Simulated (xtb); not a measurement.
# A workflow on GeSiH4OF (SMILES F[SiH][O][GeH3])

Aim: a structure relaxation (doublet GeSiH4OF, GFN2-xTB), then a geometry optimisation (singlet SbH3, GFN2-xTB), then a geometry optimisation (doublet GeSiSbH7OF, GFN2-xTB) of FGeH4OSi and its partners. 

The calculation is run with xtb 6.7.1 later snapshot.

1 further run of the same task is left out (it didn't finish).

## 1. The structure to begin with

GeSiH4OF has 8 atoms, charge 0, and is taken as a doublet. As SMILES, `F[SiH][O][GeH3]`. The shape comes from GFN2-xTB, which is rough for such elements, and wasn't checked as a minimum. This is one conformer, not always the lowest. The run starts from this shape.

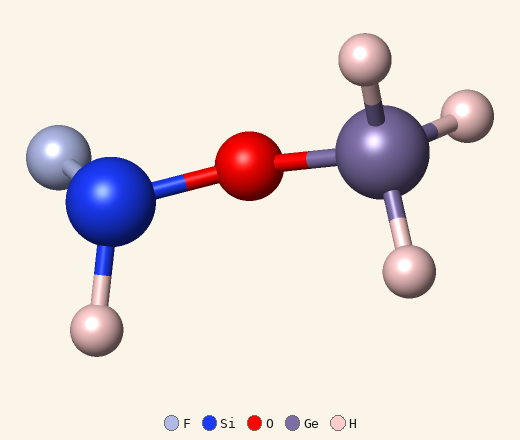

Viewed from a chosen angle; fluorine light blue, silicon blue, oxygen red, germanium purple, hydrogen pink.

## 2. A geometry optimisation at GFN2-xTB (run 1)

.CHRG

```
0
```

.UHF

```
1
```

geom.xyz

```xyz
8

F      0.64766     0.46806    -2.78759
Si    -0.37739     0.77524    -1.57662
O      0.29190    -0.01736    -0.33690
Ge     0.26642    -0.28855     1.37183
H     -1.61846     0.13678    -1.98080
H      0.59336     1.01559     2.03207
H     -1.11833    -0.75437     1.71701
H      1.31483    -1.33539     1.56100
```

Launch:

```console
$ xtb geom.xyz --gfn 2 --opt tight > geom.out
```

The program printed:

```text
* xtb version 6.7.1
   ID    Z sym.   atoms
    1    9 F      1
    2   14 Si     2
    3    8 O      3
    4   32 Ge     4
    5    1 H      5-8

           -------------------------------------------------
          |                Calculation Setup                |
           -------------------------------------------------

          program call               : xtb geom.xyz --gfn 2 --opt tight
          coordinate file            : geom.xyz
          omp threads                :                     1

           -------------------------------------------------
          |                 G F N 2 - x T B                 |
           -------------------------------------------------

      * Hamiltonian:
        H0-scaling (s, p, d)           1.850000    2.230000    2.230000
        zeta-weighting                 0.500000
      * Dispersion:
        s8                             2.700000
        a1                             0.520000
        a2                             5.000000
        s9                             5.000000
      * Repulsion:
        kExp                           1.500000    1.000000
        rExp                           1.000000
      * Coulomb:
        alpha                          2.000000
        third order                    shell-resolved
        anisotropic                    true
        a3                             3.000000
        a5                             4.000000
        cn-shift                       1.200000
        cn-exp                         4.000000
        max-rad                        5.000000

          ...................................................
          :                      SETUP                      :
          :.................................................:
          :  # basis functions                  32          :
          :  # atomic orbitals                  30          :
          :  # shells                           14          :
          :  # electrons                        25          :
          :  max. iterations                   250          :
          :  Hamiltonian                  GFN2-xTB          :
          :  restarted?                      false          :
          :  GBSA solvation                  false          :
          :  PC potential                    false          :
          :  electronic temp.          300.0000000     K    :
          :  accuracy                    1.0000000          :
          :  -> integral cutoff          0.2500000E+02      :
          :  -> integral neglect         0.1000000E-07      :
          :  -> SCF convergence          0.1000000E-05 Eh   :
          :  -> wf. convergence          0.1000000E-03 e    :
          :  Broyden damping             0.4000000          :
          :  net charge                          0          :
          :  unpaired electrons                  1          :
          ...................................................

 iter      E             dE          RMSdq      gap      omega  full diag
   1    -14.5483042 -0.145483E+02  0.774E+00    1.87       0.0  T
   2    -14.5772480 -0.289438E-01  0.814E+00    3.61       1.0  T
   3    -14.6184478 -0.411998E-01  0.508E+00    3.51       1.0  T
[... 9 lines of this table left out ...]
  13    -14.6215626 -0.293952E-10  0.146E-04    3.64     242.2  T

   *** convergence criteria satisfied after 13 iterations ***

         #    Occupation            Energy/Eh            Energy/eV
      -------------------------------------------------------------
         1        2.0000           -0.8357867             -22.7429
       ...           ...                  ...                  ...
         7        2.0000           -0.5030031             -13.6874
         8        2.0000           -0.4909162             -13.3585
         9        2.0000           -0.4832060             -13.1487
[... 8 lines of this table left out ...]
        18                         -0.1144812              -3.1152
       ...                                ...                  ...
        30                          1.0994279              29.9170
      -------------------------------------------------------------
                  HL-Gap            0.1336795 Eh            3.6376 eV
             Fermi-level           -0.3067832 Eh           -8.3480 eV

 SCC (total)                   0 d,  0 h,  0 min,  0.004 sec
 SCC setup                      ...        0 min,  0.000 sec (  1.214%)
 Dispersion                     ...        0 min,  0.000 sec (  0.499%)
 classical contributions        ...        0 min,  0.000 sec (  0.111%)
 integral evaluation            ...        0 min,  0.001 sec ( 13.474%)
 iterations                     ...        0 min,  0.002 sec ( 60.221%)
 molecular gradient             ...        0 min,  0.001 sec ( 22.377%)
 printout                       ...        0 min,  0.000 sec (  1.859%)

[... 3 lines left out ...]
         :: total energy             -14.561610172182 Eh    ::
[... 32 lines left out ...]
          :   energy convergence         0.1000000E-05 Eh   :
          :   grad. convergence          0.8000000E-03 Eh/α :
[... 26 lines left out ...]
 * total energy  :   -14.5616102 Eh     change       -0.5395151E-10 Eh
[... 17 lines left out ...]
 * total energy  :   -14.5616113 Eh     change       -0.1095531E-05 Eh
[... 17 lines left out ...]
 * total energy  :   -14.5616118 Eh     change       -0.4871824E-06 Eh
[... 4 lines left out ...]
   *** GEOMETRY OPTIMIZATION CONVERGED AFTER 3 ITERATIONS ***
[... 2 lines left out ...]
 total energy gain   :        -0.0000016 Eh       -0.0010 kcal/mol
[... 15 lines left out ...]
 final structure:
[... 31 lines left out ...]
          |                Final Singlepoint                |
[... 18 lines left out ...]
          :  -> SCF convergence          0.1000000E-05 Eh   :
          :  -> wf. convergence          0.1000000E-03 e    :
[... 10 lines left out ...]
   *** convergence criteria satisfied after 3 iterations ***
[... 16 lines left out ...]
 SCC (total)                   0 d,  0 h,  0 min,  0.002 sec
 SCC setup                      ...        0 min,  0.000 sec (  1.452%)
 Dispersion                     ...        0 min,  0.000 sec (  0.498%)
 classical contributions        ...        0 min,  0.000 sec (  0.200%)
 integral evaluation            ...        0 min,  0.001 sec ( 26.783%)
 iterations                     ...        0 min,  0.000 sec ( 23.182%)
 molecular gradient             ...        0 min,  0.001 sec ( 43.623%)
 printout                       ...        0 min,  0.000 sec (  3.799%)

         :::::::::::::::::::::::::::::::::::::::::::::::::::::
         ::                     SUMMARY                     ::
         :::::::::::::::::::::::::::::::::::::::::::::::::::::
         :: total energy             -14.561611754956 Eh    ::
         :: gradient norm              0.000141705572 Eh/a0 ::
         :: HOMO-LUMO gap              3.637286137125 eV    ::
         ::.................................................::
         :: SCC energy               -14.621632171636 Eh    ::
         :: -> isotropic ES            0.039871244255 Eh    ::
         :: -> anisotropic ES         -0.004803584169 Eh    ::
         :: -> anisotropic XC         -0.001045575201 Eh    ::
         :: -> dispersion             -0.004474123761 Eh    ::
         :: repulsion energy           0.060020416680 Eh    ::
         :: add. restraining           0.000000000000 Eh    ::
         :: total charge              -0.000000000000 e     ::
         :::::::::::::::::::::::::::::::::::::::::::::::::::::

           -------------------------------------------------
          |                Property Printout                |
           -------------------------------------------------

    * Orbital Energies and Occupations

         #    Occupation            Energy/Eh            Energy/eV
      -------------------------------------------------------------
         1        2.0000           -0.8359065             -22.7462
         2        2.0000           -0.7120937             -19.3771
         3        2.0000           -0.6636188             -18.0580
[... 20 lines of this table left out ...]
        24                          0.0951091               2.5881
       ...                                ...                  ...
        30                          1.0997891              29.9268
      -------------------------------------------------------------
                  HL-Gap            0.1336678 Eh            3.6373 eV
             Fermi-level           -0.3066648 Eh           -8.3448 eV

     #   Z          covCN         q      C6AA      α(0)
     1   9          0.705    -0.264    11.927     4.078
     2  14          2.482     0.512   175.184    28.971
     3   8          1.552    -0.409    21.100     6.197
[... 4 lines of this table left out ...]
     8   1          0.939     0.005     2.973     2.696

 Mol. C6AA /au·bohr⁶  :       1664.390900
 Mol. C8AA /au·bohr⁸  :      85625.475835
 Mol. α(0) /au        :         73.822687

Wiberg/Mayer (AO) data.
largest (>0.10) Wiberg bond orders for each atom

 ---------------------------------------------------------------------------
     #   Z sym  total        # sym  WBO       # sym  WBO       # sym  WBO
 ---------------------------------------------------------------------------
     1   9      1.204 --     2      1.111
     2  14      3.200 --     3      1.120     1      1.111     5      0.886
     3   8      2.388 --     2      1.120     4      1.081
     4  32      3.652 --     3      1.081     8      0.834     6      0.833
                             7      0.832
     5   1      0.990 --     2      0.886
     6   1      1.000 --     4      0.833
     7   1      1.000 --     4      0.832
     8   1      1.000 --     4      0.834
 ---------------------------------------------------------------------------

Topologies differ in total number of bonds
Writing topology from bond orders to xtbtopo.mol

molecular dipole:
                 x           y           z       tot (Debye)
 q only:       -0.692       0.400       0.685
   full:       -0.600       0.035       0.840       2.625
molecular quadrupole (traceless):
                xx          xy          yy          xz          yz          zz
 q only:        0.130      -1.425       2.256       4.516      -1.989      -2.386
  q+dip:        2.312      -0.241       2.912       4.549       0.559      -5.225
   full:        1.182      -0.151       1.863       4.819      -0.328      -3.045

           -------------------------------------------------
          |                Geometry Summary                 |
           -------------------------------------------------

      molecular mass/u    :      139.7426199
   center of mass at/Å    :        0.1785139       0.0604347       0.0031471
  moments of inertia/u·Å² :        0.2741294E+02   0.3968548E+03   0.4150515E+03
rotational constants/cm⁻¹ :        0.6149516E+00   0.4247808E-01   0.4061576E-01

 * 7 selected distances

     #   Z          #   Z                                           value/Å
     1   9          2  14                                         1.6154447
     2  14          3   8                                         1.6171342
     3   8          4  32                                         1.7302637 (max)
     2  14          5   1                                         1.4529818 (min)
     4  32          6   1                                         1.4975300
     4  32          7   1                                         1.5004622
     4  32          8   1                                         1.4931060

 * 5 distinct bonds (by element types)

   Z      Z             #   av. dist./Å        max./Å        min./Å
   1 H   14 Si          1     1.4529818     1.4529818     1.4529818
   8 O   14 Si          1     1.6171342     1.6171342     1.6171342
   9 F   14 Si          1     1.6154447     1.6154447     1.6154447
   1 H   32 Ge          3     1.4970327     1.5004622     1.4931060
   8 O   32 Ge          1     1.7302637     1.7302637     1.7302637

optimized geometry written to: xtbopt.xyz

           -------------------------------------------------
          | TOTAL ENERGY              -14.561611754956 Eh   |
          | GRADIENT NORM               0.000141705572 Eh/α |
          | HOMO-LUMO GAP               3.637286137125 eV   |
           -------------------------------------------------

------------------------------------------------------------------------
------------------------------------------------------------------------
 total:
 * wall-time:     0 d,  0 h,  0 min,  0.019 sec
 *  cpu-time:     0 d,  0 h,  0 min,  0.019 sec
 * ratio c/w:     1.000 speedup
 SCF:
 * wall-time:     0 d,  0 h,  0 min,  0.004 sec
 *  cpu-time:     0 d,  0 h,  0 min,  0.004 sec
 * ratio c/w:     1.000 speedup
 ANC optimizer:
 * wall-time:     0 d,  0 h,  0 min,  0.009 sec
 *  cpu-time:     0 d,  0 h,  0 min,  0.009 sec
 * ratio c/w:     1.000 speedup
```

Standard error:

```text
normal termination of xtb
```

It also wrote xtbopt.xyz:

```text
8
 energy: -14.561611754956 gnorm: 0.000141705572 xtb: 6.7.1
F            0.64733247863590        0.46590104991766       -2.78777022622883
Si          -0.37637861872925        0.77452018619836       -1.57680743100864
O            0.29242815574043       -0.01802536730092       -0.33596435130975
Ge           0.26679396613794       -0.28816626001350        1.37288864660619
H           -1.61951697076162        0.13961498729025       -1.98011637374426
H            0.59136909365430        1.01642392802607        2.03265450551381
H           -1.11728030418980       -0.75559703818596        1.71528227065717
H            1.31524219951211       -1.33467148593197        1.55983295951431
```

Run time: 0.029 s. Hardware: 1 thread of Arm Neoverse V2, shared host.

Steps, from the record of the run:

| step | energy from the first frame kept (eV) |
| --- | --- |
| 0 | 0.0000 |
| 1 | 0.0000 |
| 2 | 0.0000 |

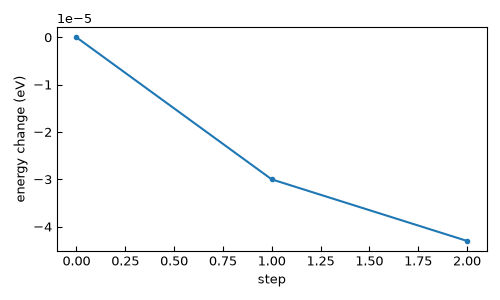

Energy along the run.

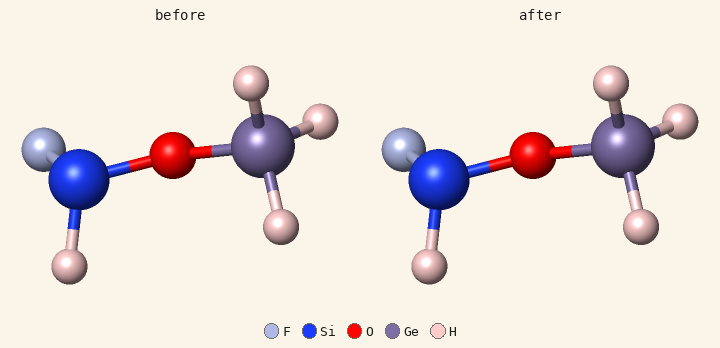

Before and after, at one scale.

After the run. Bond lengths: F1–Si2 1.615 Å, Si2–O3 1.617 Å, O3–Ge4 1.730 Å, Si2–H5 1.453 Å, Ge4–H6 1.498 Å, Ge4–H7 1.500 Å, Ge4–H8 1.493 Å. Angles: F1–Si2–O3 102.7°, Si2–O3–Ge4 145.9°, F1–Si2–H5 104.5°, O3–Si2–H5 110.7°, O3–Ge4–H6 107.2°, O3–Ge4–H7 106.7°, O3–Ge4–H8 102.9°, H6–Ge4–H7 111.8°, H6–Ge4–H8 113.8°, H7–Ge4–H8 113.6°.

(Continued in part 2 of 3.)
